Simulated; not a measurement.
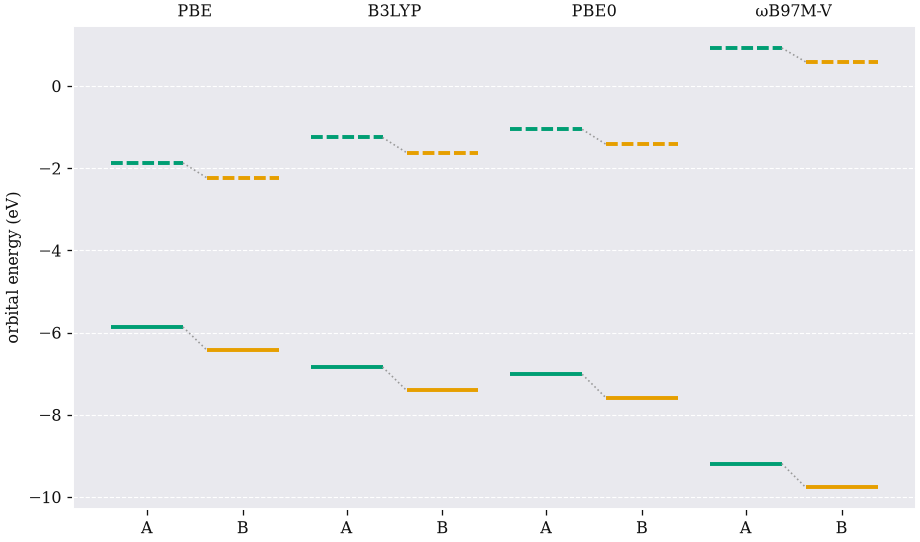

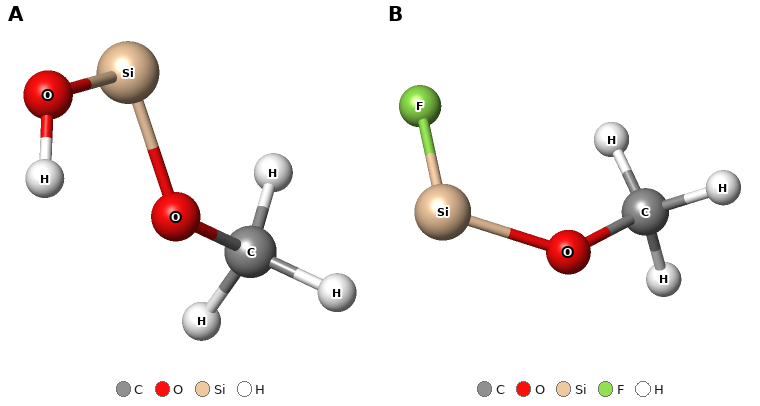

One change: A, CH₄O₂Si (SMILES CO[Si]O), becomes B, CH₃FOSi (SMILES CO[Si]F). OH on Si is replaced by F. HOMO (solid) and LUMO (dashed) computed in def2-TZVPP at PBE0-D4/def2-TZVP geometries, both minima by their frequencies, gas phase. Empty levels above zero depend strongly on the basis.

**What does the change do to HOMO and LUMO?**

PBE: the HOMO falls by 0.56 eV, the LUMO falls by 0.36 eV, and the separation goes from 3.99 to 4.19 eV. B3LYP: the HOMO falls by 0.57 eV, the LUMO falls by 0.37 eV, and the separation goes from 5.59 to 5.79 eV. PBE0: the HOMO falls by 0.58 eV, the LUMO falls by 0.37 eV, and the separation goes from 5.96 to 6.17 eV. ωB97M-V: the HOMO falls by 0.58 eV, the LUMO falls by 0.34 eV, and the separation goes from 10.11 to 10.35 eV.

**Do the functionals agree on the effect?**

They agree on the direction for both levels; the HOMO shift lies between −0.58 and −0.56 eV and the LUMO shift between −0.37 and −0.34 eV, while the separations themselves differ by up to 6.2 eV between functionals.

Note: one conformer of each flexible molecule.
